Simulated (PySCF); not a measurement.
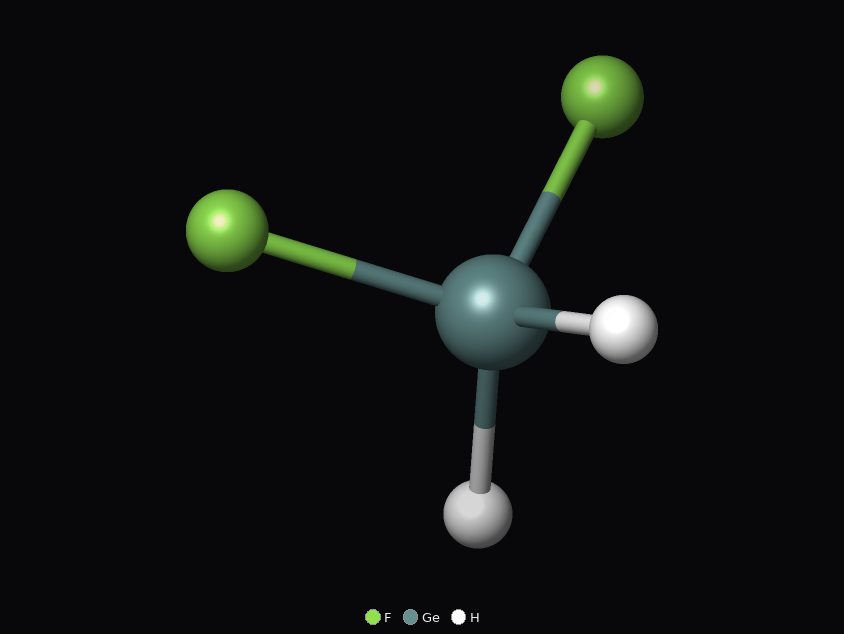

Source: calculation with PySCF.

A ball-and-stick model of a molecule.

Description:

The molecule is F₂GeH₂. As SMILES it reads `[F][GeH2][F]`. This geometry has C2v symmetry. Coordination: 1 Ge tetrahedral.

The PBE0-D3(BJ)/def2-SVP geometry optimisation behind this (5 atoms in its input) took 7.3 s on one thread (processor not recorded).
